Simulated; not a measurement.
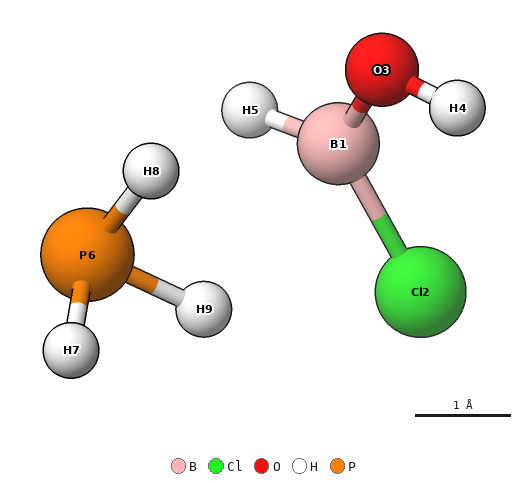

Figure 1. The starting structure (ball-and-stick view, seen at a tilt; atoms are numbered from 1 in the order of the input). Bond lengths as drawn: B–Cl 1.84 Å, B–H 1.19 Å, B–O 1.35 Å, H–O 0.98 Å and H–P 1.43 to 1.44 Å.

**BPH₅ClO: geometry relaxation (part 1 of 2)**

System: BPH₅ClO.
Method: RKS revPBE/6-31G*.

It belongs to a series of runs on one base structure; here: end point A relaxed. Figures and captions count atoms from 1; the log counts them from 0 in places.

## The input
```yaml
crystal:
  periodic: [false, false, false]
  atoms:
    - { symbol: B, position_ang: [-0.064192, -0.289918, -0.027106] }
    - { symbol: Cl, position_ang: [0.000891, -1.170558, 1.586191] }
    - { symbol: O, position_ang: [0.996294, -0.319296, -0.867685] }
    - { symbol: H, position_ang: [1.728604, -0.837365, -0.475394] }
    - { symbol: H, position_ang: [-1.07769, 0.250834, -0.353982] }
    - { symbol: P, position_ang: [-0.06102, 2.667469, 0.974778] }
    - { symbol: H, position_ang: [0.834909, 3.31357, 1.896586] }
    - { symbol: H, position_ang: [0.992919, 2.399292, 0.045367] }
    - { symbol: H, position_ang: [0.090584, 1.402173, 1.615045] }
basis:
  gaussian: { orbitals: "6-31G*" }
hamiltonian:
  xc: revpbe
relax:
  f_tol: 0.03
  max_steps: 50
```

Run on 1 thread of Arm Neoverse N1, 24 GiB of memory available, shared host.

Launched with:
```bash
dft run input.yaml --threads 1 --pin off --max-ram 2048MiB --backend cpu --events-out ev --progress --plain --runs-dir out
```

## The program's output
```
The last accepted step is kept in [file] (removed where the run ends without a failure and the disk answers)
Engine: dft, aarch64-unknown-linux-gnu
Functional definition: revPBE
  parameter kappa = 1.245
  parameter beta = 0.06672455060314922
  exchange = pbe_x(kappa = kappa, mu = beta*pi^2/3)
  correlation = pbe_c(beta = beta)
945 factors; their error is unknown
mean field evaluation 1: about -24607.8319 eV, gradient 4.6e1 eV
mean field evaluation 2: about -24590.8953 eV, gradient 1.0e2 eV
mean field evaluation 4: about -24611.7871 eV, gradient 3.2e0 eV
mean field evaluation 8: about -24611.7725 eV, gradient 1.9e-1 eV
mean field evaluation 16: about -24611.7726 eV, gradient 4.6e-5 eV
mean field -24611.77257190 eV, -904.4659595586 hartree, gradient 4.6e-5 eV, S^2 0.000000; 0 other end points of the search recorded, 0 dependent functions left out
the calculation of the forces begins
reference -24611.77260974 eV, -904.4659609493 hartree; 25, 25 occupied and 53, 53 virtual orbitals, 945 factors
relax step   1: F+E_penalty+E_count = -24611.77257190 eV  Δ(F+E_penalty+E_count) = +0.000e0 eV  max|allowed force component| = 6.662e-1 eV/Å  Δτ_max = 0.0000 Å  (26 SCF iters, accepted)
these checks for a lower state are left out or cut short: starts, cluster_reference, orbital_swaps, neighbouring_geometries, increment
945 factors; their error is unknown
mean field -24611.92276889 eV, -904.4714791961 hartree, gradient 1.6e-5 eV, S^2 0.000000; 0 other end points of the search recorded, 0 dependent functions left out
[... from here on the field's lines of each further geometry are left out, up to the last ...]
relax step   2: F+E_penalty+E_count = -24611.92276889 eV  Δ(F+E_penalty+E_count) = -1.502e-1 eV  max|allowed force component| = 5.284e-1 eV/Å  Δτ_max = 0.1980 Å  (27 SCF iters, accepted)
relax step   3: F+E_penalty+E_count = -24611.99491145 eV  Δ(F+E_penalty+E_count) = -7.214e-2 eV  max|allowed force component| = 3.422e-1 eV/Å  Δτ_max = 0.1548 Å  (28 SCF iters, accepted)
relax step   4: F+E_penalty+E_count = -24612.03113332 eV  Δ(F+E_penalty+E_count) = -3.622e-2 eV  max|allowed force component| = 2.594e-1 eV/Å  Δτ_max = 0.2000 Å  (29 SCF iters, accepted)
relax step   5: F+E_penalty+E_count = -24611.99117112 eV  Δ(F+E_penalty+E_count) = +3.996e-2 eV  max|allowed force component| = 1.412e0 eV/Å  Δτ_max = 0.1999 Å  (28 SCF iters, rejected (line search))
relax step   6: F+E_penalty+E_count = -24612.04033623 eV  Δ(F+E_penalty+E_count) = -9.203e-3 eV  max|allowed force component| = 7.795e-2 eV/Å  Δτ_max = 0.0973 Å  (28 SCF iters, accepted)
relax step   7: F+E_penalty+E_count = -24612.04434427 eV  Δ(F+E_penalty+E_count) = -4.008e-3 eV  max|allowed force component| = 1.174e-1 eV/Å  Δτ_max = 0.0932 Å  (28 SCF iters, accepted)
relax step   8: F+E_penalty+E_count = -24612.04732699 eV  Δ(F+E_penalty+E_count) = -2.983e-3 eV  max|allowed force component| = 8.393e-2 eV/Å  Δτ_max = 0.1251 Å  (28 SCF iters, accepted)
relax step   9: F+E_penalty+E_count = -24612.04853468 eV  Δ(F+E_penalty+E_count) = -1.208e-3 eV  max|allowed force component| = 5.068e-2 eV/Å  Δτ_max = 0.0826 Å  (28 SCF iters, accepted)
relax step  10: F+E_penalty+E_count = -24612.04902683 eV  Δ(F+E_penalty+E_count) = -4.921e-4 eV  max|allowed force component| = 5.634e-2 eV/Å  Δτ_max = 0.0592 Å  (28 SCF iters, accepted)
relax step  11: F+E_penalty+E_count = -24612.04928504 eV  Δ(F+E_penalty+E_count) = -2.582e-4 eV  max|allowed force component| = 3.527e-2 eV/Å  Δτ_max = 0.0258 Å  (29 SCF iters, accepted)
relax step  12: F+E_penalty+E_count = -24612.04966826 eV  Δ(F+E_penalty+E_count) = -3.832e-4 eV  max|allowed force component| = 3.468e-2 eV/Å  Δτ_max = 0.0422 Å  (28 SCF iters, accepted)
relax step  13: F+E_penalty+E_count = -24612.04919266 eV  Δ(F+E_penalty+E_count) = +4.756e-4 eV  max|allowed force component| = 1.479e-1 eV/Å  Δτ_max = 0.1514 Å  (27 SCF iters, rejected (line search))
relax step  14: F+E_penalty+E_count = -24612.05023784 eV  Δ(F+E_penalty+E_count) = -5.696e-4 eV  max|allowed force component| = 3.769e-2 eV/Å  Δτ_max = 0.0745 Å  (28 SCF iters, accepted)
relax step  15: F+E_penalty+E_count = -24612.05012317 eV  Δ(F+E_penalty+E_count) = +1.147e-4 eV  max|allowed force component| = 1.446e-1 eV/Å  Δτ_max = 0.0979 Å  (28 SCF iters, rejected (line search))
relax step  16: F+E_penalty+E_count = -24612.05079442 eV  Δ(F+E_penalty+E_count) = -5.566e-4 eV  max|allowed force component| = 5.942e-2 eV/Å  Δτ_max = 0.0477 Å  (28 SCF iters, accepted)
relax step  17: F+E_penalty+E_count = -24612.05126129 eV  Δ(F+E_penalty+E_count) = -4.669e-4 eV  max|allowed force component| = 8.460e-2 eV/Å  Δτ_max = 0.0487 Å  (28 SCF iters, accepted)
relax step  18: F+E_penalty+E_count = -24612.05048067 eV  Δ(F+E_penalty+E_count) = +7.806e-4 eV  max|allowed force component| = 1.443e-1 eV/Å  Δτ_max = 0.0732 Å  (28 SCF iters, rejected (line search))
relax step  19: F+E_penalty+E_count = -24612.05205134 eV  Δ(F+E_penalty+E_count) = -7.901e-4 eV  max|allowed force component| = 4.706e-2 eV/Å  Δτ_max = 0.0350 Å  (28 SCF iters, accepted)
relax step  20: F+E_penalty+E_count = -24612.05265299 eV  Δ(F+E_penalty+E_count) = -6.016e-4 eV  max|allowed force component| = 5.276e-2 eV/Å  Δτ_max = 0.0366 Å  (28 SCF iters, accepted)
relax step  21: F+E_penalty+E_count = -24612.05335180 eV  Δ(F+E_penalty+E_count) = -6.988e-4 eV  max|allowed force component| = 8.058e-2 eV/Å  Δτ_max = 0.0548 Å  (28 SCF iters, accepted)
relax step  22: F+E_penalty+E_count = -24612.05372161 eV  Δ(F+E_penalty+E_count) = -3.698e-4 eV  max|allowed force component| = 1.255e-1 eV/Å  Δτ_max = 0.0637 Å  (28 SCF iters, accepted)
relax step  23: F+E_penalty+E_count = -24612.05450164 eV  Δ(F+E_penalty+E_count) = -7.800e-4 eV  max|allowed force component| = 6.314e-2 eV/Å  Δτ_max = 0.0205 Å  (29 SCF iters, accepted)
relax step  24: F+E_penalty+E_count = -24612.05517490 eV  Δ(F+E_penalty+E_count) = -6.733e-4 eV  max|allowed force component| = 3.948e-2 eV/Å  Δτ_max = 0.0470 Å  (28 SCF iters, accepted)
relax step  25: F+E_penalty+E_count = -24612.05612316 eV  Δ(F+E_penalty+E_count) = -9.483e-4 eV  max|allowed force component| = 1.281e-1 eV/Å  Δτ_max = 0.1498 Å  (27 SCF iters, accepted)
relax step  26: F+E_penalty+E_count = -24612.05649287 eV  Δ(F+E_penalty+E_count) = -3.697e-4 eV  max|allowed force component| = 1.336e-1 eV/Å  Δτ_max = 0.1201 Å  (28 SCF iters, accepted)
relax step  27: F+E_penalty+E_count = -24612.05678917 eV  Δ(F+E_penalty+E_count) = -2.963e-4 eV  max|allowed force component| = 2.114e-1 eV/Å  Δτ_max = 0.0991 Å  (29 SCF iters, accepted)
relax step  28: F+E_penalty+E_count = -24612.05835013 eV  Δ(F+E_penalty+E_count) = -1.561e-3 eV  max|allowed force component| = 9.108e-2 eV/Å  Δτ_max = 0.0139 Å  (29 SCF iters, accepted)
relax step  29: F+E_penalty+E_count = -24612.05885855 eV  Δ(F+E_penalty+E_count) = -5.084e-4 eV  max|allowed force component| = 2.439e-2 eV/Å  Δτ_max = 0.0332 Å  (27 SCF iters, accepted)
relax step  30: F+E_penalty+E_count = -24612.05927426 eV  Δ(F+E_penalty+E_count) = -4.157e-4 eV  max|allowed force component| = 5.516e-2 eV/Å  Δτ_max = 0.0624 Å  (27 SCF iters, accepted)
relax step  31: F+E_penalty+E_count = -24612.05888168 eV  Δ(F+E_penalty+E_count) = +3.926e-4 eV  max|allowed force component| = 1.749e-1 eV/Å  Δτ_max = 0.1370 Å  (26 SCF iters, rejected (line search))
relax step  32: F+E_penalty+E_count = -24612.05977020 eV  Δ(F+E_penalty+E_count) = -4.959e-4 eV  max|allowed force component| = 7.080e-2 eV/Å  Δτ_max = 0.0685 Å  (27 SCF iters, accepted)
relax step  33: F+E_penalty+E_count = -24612.05970623 eV  Δ(F+E_penalty+E_count) = +6.397e-5 eV  max|allowed force component| = 1.420e-1 eV/Å  Δτ_max = 0.0977 Å  (27 SCF iters, rejected (line search))
relax step  34: F+E_penalty+E_count = -24612.06007814 eV  Δ(F+E_penalty+E_count) = -3.079e-4 eV  max|allowed force component| = 6.056e-2 eV/Å  Δτ_max = 0.0479 Å  (27 SCF iters, accepted)
relax step  35: F+E_penalty+E_count = -24612.05812529 eV  Δ(F+E_penalty+E_count) = +1.953e-3 eV  max|allowed force component| = 2.044e-1 eV/Å  Δτ_max = 0.0491 Å  (27 SCF iters, rejected (line search))
relax step  36: F+E_penalty+E_count = -24612.06048990 eV  Δ(F+E_penalty+E_count) = -4.118e-4 eV  max|allowed force component| = 2.126e-2 eV/Å  Δτ_max = 0.0240 Å  (28 SCF iters, accepted)
relax step  37: F+E_penalty+E_count = -24612.06069848 eV  Δ(F+E_penalty+E_count) = -2.086e-4 eV  max|allowed force component| = 1.482e-2 eV/Å  Δτ_max = 0.0242 Å  (28 SCF iters, accepted)
the calculation of the forces begins
reference -24612.06103711 eV, -904.4765604596 hartree; 25, 25 occupied and 53, 53 virtual orbitals, 945 factors
relax step  38: F+E_penalty+E_count = -24612.06099179 eV  Δ(F+E_penalty+E_count) = -2.933e-4 eV  max|allowed force component| = 1.661e-2 eV/Å  Δτ_max = 0.0373 Å  (27 SCF iters, accepted)
945 factors; their error is unknown
mean field evaluation 288: about -24612.0610 eV, gradient 1.4e-3 eV
```

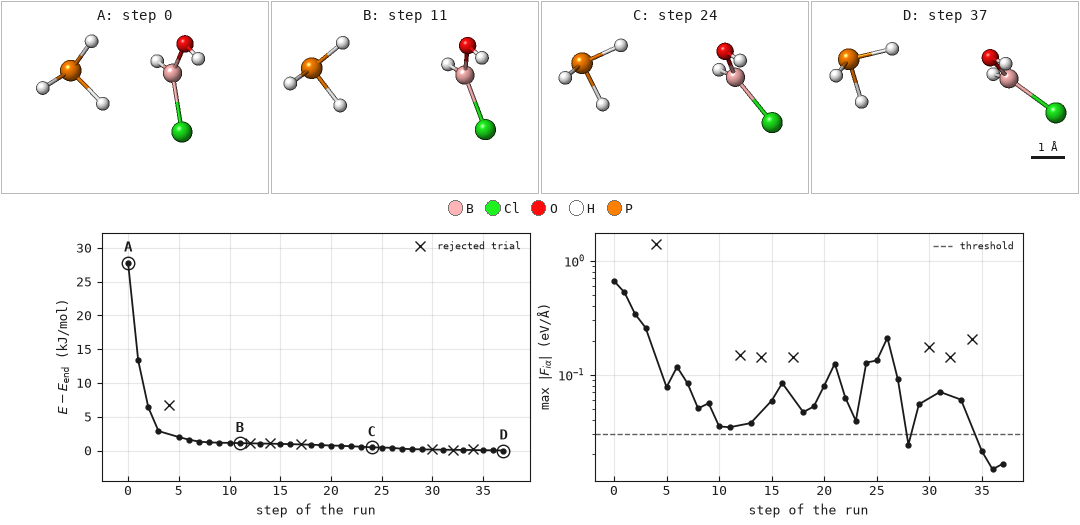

Figure 2. Frames of the relaxation (ball-and-stick view, seen at a tilt) above the curves, on which the letters mark them (the first geometry is step 0 here and step 1 in the log).

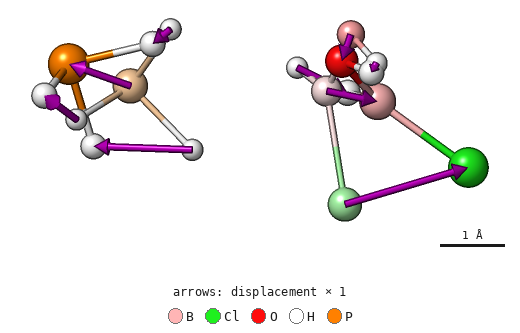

Figure 3. Start (faint) and end (solid) with the displacements as pink arrows, at true length (ball-and-stick view, seen at a tilt). The two geometries are laid on each other by the best rigid fit. Over 37 geometry steps the energy falls by 27.8 kJ/mol. The largest force component goes from 0.67 to 0.017 eV/Å. The line search rejected the trial steps at points 4, 12, 14, 17, 30, 32, 34 (counted from 0) and went back. Cl2 moves most after the best rigid fit: 2.05 Å. Largest moves by element: Cl 2.05 Å, H 1.60 Å, P 1.09 Å, B 0.84 Å, O 0.45 Å. Among the contacts that change: B1–Cl2 1.839 → 1.790 Å, B1–O3 1.354 → 1.360 Å, P6–H8 1.431 → 1.436 Å. (Atoms are counted from 1 in the order of the input.)

```
mean field -24612.06099179 eV, -904.4765587940 hartree, gradient 1.9e-5 eV, S^2 0.000000; 1 other end points of the search recorded, 0 dependent functions left out
the calculation of the forces begins
reference -24612.06103711 eV, -904.4765604596 hartree; 25, 25 occupied and 53, 53 virtual orbitals, 945 factors
Total energy: -24612.06103711 eV, -904.4765604596 hartree
Atom 0 at    -0.166938    -1.108376    -0.165016 Å, force     0.014849     0.016611    -0.008511 eV/Å
Atom 1 at     0.021162    -2.814836     0.340855 Å, force     0.001855     0.000448    -0.001931 eV/Å
Atom 2 at     0.909089    -0.322485    -0.438542 Å, force    -0.016033    -0.016510     0.006860 eV/Å
Atom 3 at     1.756861    -0.801985    -0.325715 Å, force    -0.000915     0.000768     0.000777 eV/Å
Atom 4 at    -1.266729    -0.643307    -0.265634 Å, force     0.000235    -0.003496     0.002513 eV/Å
Atom 5 at     0.248313     3.710099     1.041313 Å, force     0.003732    -0.012169     0.002267 eV/Å
Atom 6 at     1.449905     3.933676     1.797783 Å, force    -0.001572    -0.001040    -0.001657 eV/Å
Atom 7 at     0.809401     2.587184     0.343742 Å, force    -0.005006     0.007475     0.005864 eV/Å
Atom 8 at    -0.319766     2.876230     2.065014 Å, force     0.002854     0.007911    -0.006182 eV/Å
Dipole moment:     0.384644    -0.131553     0.055707 e Å
```

## Trajectory as extended XYZ (Å, eV, eV/Å), 38 frames, from step=1 to step=38
```
9
Properties=species:S:1:pos:R:3:forces:R:3 step=1 energy=-24611.77257
B    -0.0642   -0.2899   -0.0271   -0.1139  -0.6662   0.4859
Cl    0.0009   -1.1706    1.5862   -0.0485   0.0671  -0.6102
O     0.9963   -0.3193   -0.8677    0.0284  -0.0572  -0.0014
H     1.7286   -0.8374   -0.4754    0.1450  -0.0124  -0.0459
H    -1.0777    0.2508   -0.3540   -0.0474  -0.0059   0.0004
P    -0.0610    2.6675    0.9748   -0.0248   0.5336   0.0673
H     0.8349    3.3136    1.8966   -0.0144   0.0173   0.0083
H     0.9929    2.3993    0.0454    0.0531   0.0317  -0.0688
H     0.0906    1.4022    1.6150    0.0225   0.0918   0.1645
9
Properties=species:S:1:pos:R:3:forces:R:3 step=2 energy=-24611.92277
B    -0.1026   -0.4624   -0.0745    0.2526   0.0620   0.4644
Cl   -0.0290   -1.3528    1.5150   -0.0853   0.0821  -0.5284
O     0.9973   -0.3721   -0.8721   -0.2091  -0.1866   0.0889
H     1.7506   -0.8675   -0.4869    0.0530  -0.0107  -0.0554
H    -1.0945    0.1477   -0.3623   -0.0323  -0.2355  -0.0685
P    -0.0407    2.8282    1.0087    0.0464   0.1279   0.0729
H     0.8784    3.4277    1.9353    0.0327   0.1012  -0.0330
H     0.9952    2.5064    0.0682    0.0131   0.0636   0.0059
H     0.0866    1.5611    1.6624   -0.0712  -0.0040   0.0531
9
Properties=species:S:1:pos:R:3:forces:R:3 step=3 energy=-24611.99491
B    -0.0948   -0.5512   -0.0986    0.1043  -0.1461   0.2133
Cl   -0.0398   -1.4884    1.4533   -0.0435   0.1711  -0.3422
O     0.9897   -0.4960   -0.9195   -0.1170   0.0044   0.1622
H     1.7495   -0.9806   -0.5325    0.0192  -0.0430  -0.0778
H    -1.0931    0.0462   -0.3938    0.0271  -0.1191  -0.0043
P    -0.0348    2.9709    1.0636    0.0222   0.0763   0.0282
H     0.8941    3.5740    1.9779    0.0230   0.0586  -0.0166
H     0.9965    2.6380    0.1211    0.0079   0.0297  -0.0004
H     0.0739    1.7033    1.7222   -0.0431  -0.0318   0.0377
9
Properties=species:S:1:pos:R:3:forces:R:3 step=4 energy=-24612.03113
B    -0.1012   -0.7008   -0.1345    0.1248   0.2594  -0.0730
Cl   -0.0607   -1.6690    1.3701   -0.0118  -0.0667  -0.0321
O     0.9964   -0.5698   -0.9342   -0.1180  -0.1744   0.1563
H     1.7548   -1.0934   -0.5930   -0.0469   0.0629  -0.0537
H    -1.1008   -0.0967   -0.4198    0.0479  -0.1301  -0.0170
P    -0.0166    3.1584    1.1224    0.0657  -0.0557  -0.0240
H     0.9491    3.7353    2.0164    0.0003   0.0003   0.0085
H     0.9961    2.7681    0.1754   -0.0584   0.0254   0.0451
H     0.0241    1.8842    1.7911   -0.0035   0.0790  -0.0101
9
Properties=species:S:1:pos:R:3:forces:R:3 step=5 energy=-24611.99117 accepted=F
B    -0.0912   -0.7771   -0.1570   -1.4117  -0.4891   0.9177
Cl   -0.0901   -1.8416    1.2880    0.0208   0.0467   0.1168
O     0.9673   -0.6499   -0.9303    1.2736   0.6527  -1.2301
H     1.7808   -1.0702   -0.6083    0.2487  -0.3204   0.1623
H    -1.1041   -0.2265   -0.4667   -0.1318   0.0913   0.0265
P     0.0126    3.2937    1.1611   -0.0876   0.1397   0.0309
H     1.0334    3.8348    2.0161    0.0057  -0.0135  -0.0170
H     0.9624    2.7976    0.2118    0.0787  -0.0361  -0.0522
H    -0.0298    2.0554    1.8791    0.0036  -0.0713   0.0451
9
Properties=species:S:1:pos:R:3:forces:R:3 step=6 energy=-24612.04034
B    -0.0964   -0.7307   -0.1363   -0.0780   0.0215  -0.0340
Cl   -0.0757   -1.7565    1.3302    0.0098  -0.0190   0.0135
O     0.9956   -0.5940   -0.9317    0.0224   0.0184  -0.0215
H     1.7626   -1.1105   -0.6075    0.0097  -0.0199   0.0129
H    -1.1023   -0.1443   -0.4279    0.0333  -0.0347   0.0157
P    -0.0084    3.2208    1.1368    0.0286  -0.0211   0.0055
H     0.9773    3.7810    2.0200    0.0025   0.0064  -0.0054
H     0.9843    2.7939    0.1878   -0.0213   0.0116   0.0226
H     0.0043    1.9568    1.8224   -0.0071   0.0369  -0.0092
9
Properties=species:S:1:pos:R:3:forces:R:3 step=7 energy=-24612.04434
B    -0.0982   -0.7856   -0.1526   -0.1174   0.0034  -0.0303
Cl   -0.0832   -1.8354    1.2945    0.0162  -0.0344   0.0472
O     0.9957   -0.6293   -0.9390    0.0690   0.0497  -0.0801
H     1.7672   -1.1457   -0.6266    0.0079  -0.0284   0.0362
H    -1.1068   -0.2052   -0.4444    0.0227  -0.0104   0.0192
P     0.0005    3.2973    1.1603    0.0286  -0.0197   0.0066
H     1.0051    3.8439    2.0315   -0.0088  -0.0066  -0.0063
H     0.9777    2.8362    0.2115   -0.0203   0.0063   0.0183
H    -0.0169    2.0400    1.8587    0.0020   0.0399  -0.0108
9
Properties=species:S:1:pos:R:3:forces:R:3 step=8 energy=-24612.04733
B    -0.1040   -0.8599   -0.1796   -0.0502   0.0197  -0.0156
Cl   -0.0887   -1.9329    1.2504    0.0119  -0.0403   0.0414
O     0.9970   -0.6736   -0.9506    0.0398   0.0447  -0.0839
H     1.7724   -1.1881   -0.6449   -0.0024  -0.0273   0.0476
H    -1.1148   -0.2839   -0.4685    0.0005  -0.0040   0.0082
P     0.0125    3.3963    1.1890    0.0405  -0.0336   0.0206
H     1.0406    3.9202    2.0477   -0.0123  -0.0024  -0.0240
H     0.9667    2.8859    0.2412   -0.0200   0.0133   0.0259
H    -0.0402    2.1521    1.9091   -0.0077   0.0299  -0.0201
9
Properties=species:S:1:pos:R:3:forces:R:3 step=9 energy=-24612.04854
B    -0.1075   -0.9059   -0.1956    0.0416  -0.0092  -0.0324
Cl   -0.0916   -2.0071    1.2162    0.0080  -0.0006  -0.0045
O     0.9994   -0.6990   -0.9573   -0.0263   0.0156  -0.0115
H     1.7743   -1.2164   -0.6534   -0.0199  -0.0107   0.0361
H    -1.1205   -0.3331   -0.4814   -0.0034   0.0023   0.0117
P     0.0206    3.4610    1.2089    0.0507  -0.0304  -0.0028
H     1.0673    3.9732    2.0523   -0.0232  -0.0151  -0.0107
H     0.9588    2.9180    0.2626   -0.0328   0.0135   0.0253
H    -0.0595    2.2255    1.9415    0.0053   0.0346  -0.0112
9
Properties=species:S:1:pos:R:3:forces:R:3 step=10 energy=-24612.04903
B    -0.1103   -0.9384   -0.2094    0.0563  -0.0090   0.0084
Cl   -0.0918   -2.0557    1.1923    0.0011   0.0184  -0.0352
O     1.0002   -0.7144   -0.9609   -0.0230  -0.0036   0.0004
H     1.7750   -1.2314   -0.6546   -0.0243  -0.0007   0.0215
H    -1.1249   -0.3667   -0.4911   -0.0098  -0.0044   0.0059
P     0.0273    3.5045    1.2208    0.0470  -0.0310  -0.0037
H     1.0864    4.0048    2.0556   -0.0190  -0.0116  -0.0131
H     0.9508    2.9353    0.2752   -0.0311   0.0153   0.0284
H    -0.0714    2.2781    1.9659    0.0028   0.0267  -0.0124
9
Properties=species:S:1:pos:R:3:forces:R:3 step=11 energy=-24612.04929
B    -0.1104   -0.9484   -0.2134    0.0239  -0.0182   0.0242
Cl   -0.0914   -2.0778    1.1789   -0.0020   0.0220  -0.0337
O     1.0009   -0.7172   -0.9602    0.0090  -0.0033  -0.0047
H     1.7745   -1.2354   -0.6523   -0.0220   0.0049   0.0089
H    -1.1261   -0.3774   -0.4927   -0.0085  -0.0038   0.0067
P     0.0303    3.5204    1.2242    0.0353  -0.0254  -0.0042
H     1.0956    4.0146    2.0540   -0.0120  -0.0071  -0.0104
H     0.9455    2.9380    0.2794   -0.0240   0.0126   0.0228
H    -0.0775    2.2993    1.9758    0.0003   0.0182  -0.0097
```

Cost: the revPBE/6-31G* relaxation behind this (9 atoms in its input) needed 2.7 min of wall time on one thread of Arm Neoverse N1. The machine was shared with other jobs. The program was a development build.
